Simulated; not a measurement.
# Single-point calculation of AgBS

System: AgBS (P4/nmm, 6 atoms in the cell).
Method: DFT PBE, scalar-relativistic, plane waves, PAW, no spin polarisation.

The structure was made by swapping elements on the sites of another compound; it need not be a known phase. It belongs to a series of runs on one base structure; here: MgMnGe type (P4/nmm, No. 129). Figures and captions count atoms from 1; the log counts them from 0 in places.

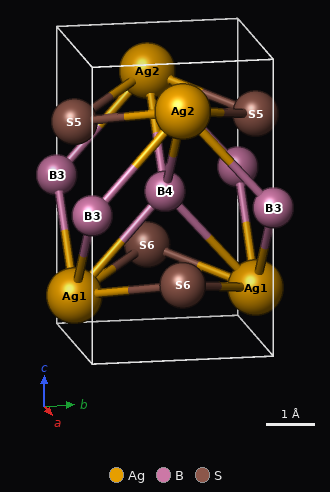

Figure 1. The input geometry (ball-and-stick view of the cell of the calculation, seen slightly off an axis; atoms are numbered from 1 in the order of the input). An atom can appear more than once, as a periodic image.

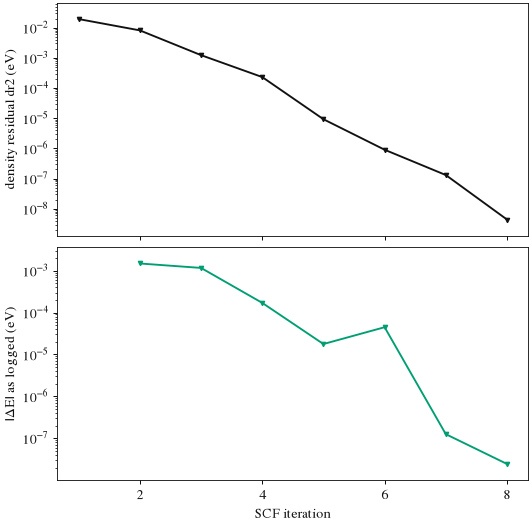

Figure 2. Convergence of the self-consistent field: density residual dr2 and size of the energy change against the SCF iteration. The residual falls at every step.

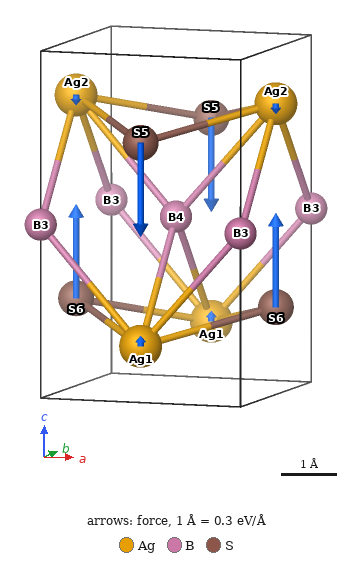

Figure 3. Forces on the atoms as blue arrows (ball-and-stick view of the cell of the calculation, seen slightly off an axis; atoms are numbered from 1 in the order of the input). The largest act on S5, S6 (0.52 eV/Å). The geometry is not a stationary point of this energy.

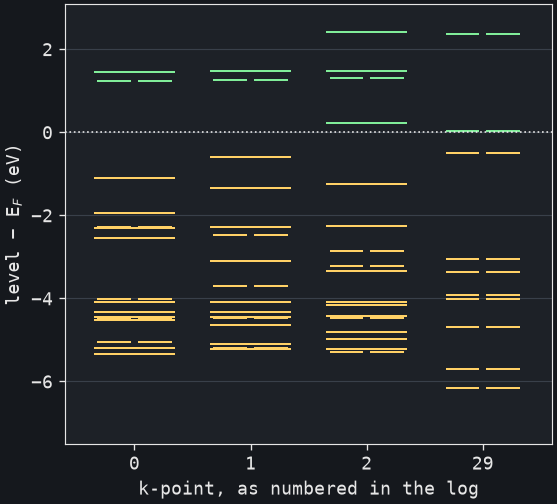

Figure 4. Kohn–Sham levels near the Fermi level (dotted) at the few k-points that the log prints; levels within 0.02 eV of each other stand side by side. The system is metallic on the full mesh.

The input that produced these results follows, with the program's output.

## Input file
```yaml
crystal:
  lattice:
    - [3.8730861191, 0.0, 0.0]
    - [0.0, 3.8730861191, 0.0]
    - [0.0, 0.0, 6.3920554792]
  atoms:
    - { symbol: Ag, position: [0.5, 0.0, 0.1623] }
    - { symbol: Ag, position: [0.0, 0.5, 0.8377] }
    - { symbol: B, position: [0.0, 0.0, 0.5] }
    - { symbol: B, position: [0.5, 0.5, 0.5] }
    - { symbol: S, position: [0.5, 0.0, 0.7483] }
    - { symbol: S, position: [0.0, 0.5, 0.2517] }
basis:
  ecutwfc: 420
kpoints:
  mp_grid: { grid: [6, 6, 4] }
hamiltonian:
  xc: pbe
scf:
  occupations: { method: gaussian, width: 0.1 }
  lower_state_search: "off"
output:
  forces: true
  stress: true
  eigenvalues: true
```

Launched with:
```bash
dft run input.yaml --threads 1 --pin off --max-ram 2560MiB --backend cpu --events-out ev --progress --plain --runs-dir out
```

## What the program printed
```
Engine: dft, aarch64-unknown-linux-gnu
Pseudopotentials: kind: paw
Pseudopotential: Ag, paw, valence charge 19, recommended cutoff 420 eV (normal), Ag.paw
Pseudopotential: B, paw, valence charge 3, recommended cutoff 420 eV (normal), B.paw
Pseudopotential: S, paw, valence charge 6, recommended cutoff 420 eV (normal), S.paw
Functional definition: PBE
  parameter kappa = 0.804
  parameter beta = 0.06672455060314922
  exchange = pbe_x(kappa = kappa, mu = beta*pi^2/3)
  correlation = pbe_c(beta = beta)
Crystal: 6 atoms, lattice volume = 95.886 Å³
Basis set: ecut = 420 eV, 1893 PW (Γ), exchange–correlation on 54×54×90 points (8 copies of the dense FFT grid, shifted against one another)
Bands: 34, of which v1, the nominal top of the filled ones, is band 28 counted from 1 (27 counted from 0)
Symmetry: 16 space group operations
Space group: P4/nmm (ITA 129), of the structure as read, at distance tolerance 4.6e-5 Å
k-points: 30 of 144
Non-local potential: Ag, projectors of the file, l = 0: 3, l = 1: 2, l = 2: 2, l = 3: 1
Non-local potential: B, projectors of the file, l = 0: 2, l = 1: 2, l = 2: 1
Non-local potential: S, projectors of the file, l = 0: 2, l = 1: 2, l = 2: 2
PAW form: soft (Blöchl's): semilocal exchange-correlation on the pseudo side does not see the compensation charge
PAW one-centre angular grid: Ag, 590 points (default); XC on 64 Gauss nodes
PAW one-centre angular grid: B, 110 points (default); XC on 64 Gauss nodes
PAW one-centre angular grid: S, 110 points (default); XC on 64 Gauss nodes
Initial density: superposition of atomic densities (neutral atoms: chi_scale 0, normalization atom), corrected by the library's trained network
Initial wavefunctions: pseudopotential atomic-orbital guess
Functional: x = pbe(κ = 0.804, μ = 0.2195149727645171), c = pbe(β = 0.06672455060314922)
SCF iter   1: F=—  HF=-17289.524964 eV  |F-HF|=—  |Δ(HF+E_count)|=         —  Δρ=3.88e-3  dr2=1.93e-2  ethr=1.77e-3  ⟨swp⟩=5.2  Hψ=3548  notcnv=0
preconditioner: auto → Kerker (q_TF=auto, 2.494 Å⁻¹)  [metal: Δε(μ)=0.058 eV  Ē_g=7.304 eV  σ=0.100 eV  W_gap=0.31  n_scr=20 (ndim 8)  ℏωp=24.0 eV  f_vac=0.000  D(μ)=3.29/eV (n_scr^D=20)]
SCF iter   2: F=—  HF=-17289.523483 eV  |F-HF|=—  |Δ(HF+E_count)|=   1.48e-3  Δρ=2.19e-3  dr2=8.14e-3  ethr=3.45e-5  ⟨swp⟩=2.4  Hψ=1726  notcnv=0
SCF iter   3: F=—  HF=-17289.522319 eV  |F-HF|=—  |Δ(HF+E_count)|=   1.16e-3  Δρ=7.76e-4  dr2=1.23e-3  ethr=1.45e-5  ⟨swp⟩=2.6  Hψ=1602  notcnv=0
SCF iter   4: F=—  HF=-17289.522149 eV  |F-HF|=—  |Δ(HF+E_count)|=   1.70e-4  Δρ=2.90e-4  dr2=2.31e-4  ethr=2.20e-6  ⟨swp⟩=2.1  Hψ=1471  notcnv=0
SCF iter   5: F=—  HF=-17289.522131 eV  |F-HF|=—  |Δ(HF+E_count)|=   1.77e-5  Δρ=8.96e-5  dr2=9.26e-6  ethr=4.13e-7  ⟨swp⟩=2.0  Hψ=1416  notcnv=0
SCF iter   6: F=—  HF=-17289.522086 eV  |F-HF|=—  |Δ(HF+E_count)|=   4.46e-5  Δρ=2.54e-5  dr2=9.03e-7  ethr=1.65e-8  ⟨swp⟩=2.0  Hψ=1476  notcnv=0
SCF iter   7: F=—  HF=-17289.522086 eV  |F-HF|=—  |Δ(HF+E_count)|=   1.25e-7  Δρ=1.03e-5  dr2=1.31e-7  ethr=1.61e-9  ⟨swp⟩=2.0  Hψ=1559  notcnv=0
SCF iter   8: F=-17289.522086 eV  HF=-17289.522086 eV  |F-HF|=1.22e-9  |Δ(HF+E_count)|=   2.43e-8  Δρ=2.12e-6  dr2=4.39e-9  ethr=1.79e-10  ⟨swp⟩=6.8  Hψ=3526  notcnv=0
SCF 1 converged in 8 iterations: F = -17289.522086 eV  dr2 = 4.39e-9
  greatest PAW one-centre occupation: 1.000 electrons in one spin orbital (limit 2), on the Ag atom at site 1 (counted from 0), in its partial waves of l = 0
SCF converged after 8 iterations
Free energy (F): -17289.522086 eV
Harris-Foulkes:  -17289.522086 eV  (|F-HF|=1.22e-9)
Internal energy: -17289.505338 eV  (E = F + TS)
E sigma→0 (E₀):  -17289.513712 eV
Entropy (-TS):   -0.016749 eV (-2.791 meV/atom)
Fermi energy:    10.570112 eV
--- Per-component energies (eV) ---
  E_band       = -648.052511
  E_kinetic    = 1332.265785
  E_local      = -6578.348236  (includes V_loc(G=0)·N_el)
  E_nonlocal   = 254.387969
  E_hartree    = 2945.957146
  E_xc         = -617.560122
  E_vxc        = -706.970483  (∫ρ·V_xc dr)
  E_paw        = -9163.326298  (= ΣΔE_a)
  E_vpaw       = -841.301062  (= ΣTr[D̂ρ^β])
  E_aug_tail   = 0.000633  (compensation charges beyond the density's cutoff)
  E_ewald      = -5462.882216
  E_smearing   = -0.016749  (= −TS)
  E_closure    = -0.000000  (closes the sum)
  Σ components = -17289.522086   (vs F -17289.522086, Δ=0.00e0)
--- Forces (eV/Å), atoms counted from 1 ---
  atom   1  Ag    -0.00000000     0.00000000     0.05857952
  atom   2  Ag     0.00000000     0.00000000    -0.05857952
  atom   3  B      0.00000000     0.00000000     0.00000000
  atom   4  B     -0.00000000     0.00000000    -0.00000000
  atom   5  S     -0.00000000     0.00000000    -0.52225261
  atom   6  S      0.00000000     0.00000000     0.52225261
  max |Σ_I F_I| component: 0.00e0 eV/Å
--- Stress (GPa, compression-positive) ---
       -2.051011       0.000000      -0.000000
        0.000000      -2.051011       0.000000
       -0.000000       0.000000      -2.474628
  P = ⅓ Tr σ = -2.1922 GPa (-21.922 kbar)
--- Band table (eV; the first three rows and the last of 30) ---
  k-point 0: bands = ["-81.2869", "-81.2862", "-44.8178", "-44.8119", "-44.7714", "-44.7714", "-44.7663", "-44.7663", "-4.1139", "-3.1652", "2.4430", "5.2283", "5.3845", "5.5289", "5.5289", "6.0395", "6.0682", "6.0682", "6.1253", "6.2395", "6.4768", "6.5636", "6.5636", "8.0137", "8.2545", "8.2907", "8.2907", "8.6358", "9.4701", "11.7970", "11.7970", "12.0199", "14.8843", "14.8843"]
  k-point 1: bands = ["-81.2869", "-81.2862", "-44.8178", "-44.8119", "-44.7714", "-44.7714", "-44.7663", "-44.7663", "-4.0239", "-3.2786", "2.4059", "5.3579", "5.3810", "5.3810", "5.4586", "5.9341", "6.1001", "6.1001", "6.1288", "6.2434", "6.4730", "6.8685", "6.8685", "7.4600", "8.0961", "8.0961", "8.2846", "9.2291", "9.9636", "11.8317", "11.8317", "12.0312", "13.8173", "14.6282"]
  k-point 2: bands = ["-81.2869", "-81.2862", "-44.8178", "-44.8119", "-44.7714", "-44.7714", "-44.7663", "-44.7663", "-3.8940", "-3.4318", "2.3789", "5.2769", "5.2769", "5.3609", "5.5945", "5.7682", "6.1045", "6.1045", "6.1324", "6.4074", "6.4690", "7.2169", "7.3485", "7.3485", "7.7061", "7.7061", "8.3134", "9.3232", "10.7858", "11.8854", "11.8854", "12.0425", "12.9809", "14.1296"]
  k-point 29: bands = ["-81.2865", "-81.2865", "-44.8146", "-44.8146", "-44.7737", "-44.7737", "-44.7672", "-44.7672", "-2.8659", "-2.8659", "2.7394", "2.7394", "4.4099", "4.4099", "4.8793", "4.8793", "5.8908", "5.8908", "6.5543", "6.5543", "6.6498", "6.6498", "7.2056", "7.2056", "7.5208", "7.5208", "10.0634", "10.0634", "10.6040", "10.6040", "12.9224", "12.9224", "13.7009", "13.7009"]
```

## Results in brief

- outcome: converged
- space group (tolerance 0.01 Å): P4/nmm (129)
- electrons treated: 56
- free energy: −17289.5221 eV
- Fermi energy: 10.570 eV
- gap on the k-point mesh: none (metallic)
- pressure: −2.19 GPa
- largest force (length of the vector): 0.522 eV/Å
- hardware: 1 thread of Arm Neoverse V2, 24 GiB of memory available, shared host
- wall time: 4.6 s
- peak memory: 0.37 GiB
